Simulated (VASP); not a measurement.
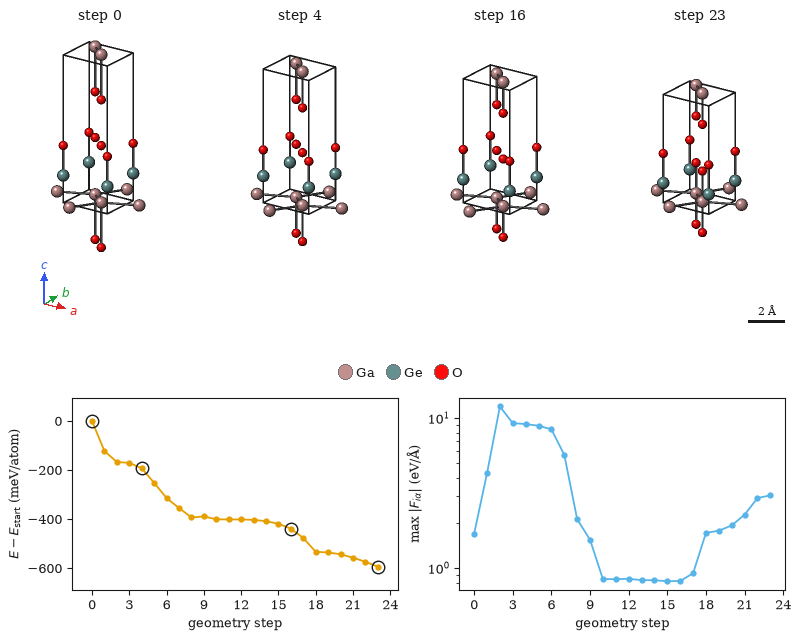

Frames of a relaxation of crystalline Ga2GeO5 (a generated structure, set up in P6mm), marked on the history of the run. Style: ball-and-stick. Shown: the cell of the calculation, slightly off an axis.

The run lets cell and atoms move.

These are results of Kohn-Sham DFT of a periodic cell, PBE, VASP PAW PBE potentials, recommended in VASP 6.6.1, not measurements.

The input:
```
PREC     = Normal         # precision mode
ENCUT    = 520            # plane-wave cutoff, eV
EDIFF    = 1E-4           # SCF threshold, eV
ISMEAR   = 0              # smearing method
SIGMA    = 0.15           # smearing width, eV
LREAL    = F              # projectors in reciprocal space
LASPH    = T              # aspherical terms in the spheres
NELM     = 60             # most SCF steps
ALGO     = Fast           # electronic algorithm
ISIF     = 3              # what is computed and relaxed
LWAVE    = F              # write WAVECAR
LCHARG   = F              # write CHGCAR
GGA      = PE             # functional
IBRION   = 2              # ionic algorithm
NSW      = 24             # ionic steps
EDIFFG   = -0.08          # ionic threshold
```

Launched with:
```bash
cat potpaw_PBE.64/Ga_d/POTCAR potpaw_PBE.64/Ge_d/POTCAR potpaw_PBE.64/O/POTCAR > POTCAR
mpirun -np 1 vasp_std > vasp.out
```

Describe the path.

Answer. The relaxation stopped without meeting its thresholds, so the last structure isn't shown to be converged. Over 23 geometry steps the energy falls by 593 meV per atom. Largest force component: 1.7 eV/Å at the start, 3.1 eV/Å at the end. The pressure goes from −1.14 to 23.07 GPa. The largest moves relative to the cell, 0.54 Å, are those of O atoms. Largest moves by element: O 0.54 Å, Ga 0.10 Å, Ge 0.01 Å. The drawn cell changes as follows: a = b 4.039 → 4.159 Å (+3.0 %), c 8.616 → 6.311 Å (−26.8 %); the volume changes by −22.3 %. Among the contacts that change: Ga–O 3.312 → 1.784 Å, Ga–O 2.631 → 1.802 Å, Ga–Ga 2.332 → 2.401 Å, Ge–O 1.745 → 1.717 Å. New bonds form, among them: Ga–O (3.31 → 1.78 Å). The space group stays P6mm (No. 183). The volume changes by over a tenth within one run on a fixed set of plane waves, so the end point should be relaxed again from the new cell. From step 0 to 4: Ga atoms move most (0.15 Å), volume −3.4 %, energy −193 meV per atom. From step 4 to 16: an O atom moves most (0.24 Å), volume −4.0 %, energy −246 meV per atom. From step 16 to 23: O atoms move most (0.36 Å), volume −16.2 %, energy −155 meV per atom.

Limits of the set-up: layers or molecules are held without a dispersion correction, so their spacing is unreliable.

Cost: the PBE cell relaxation behind this (8 atoms in its input) lasted 16 min of wall time on one MPI rank of Intel Xeon Platinum 8259CL (Skylake/Cascade Lake). The host was shared with other jobs, which can slow a run.
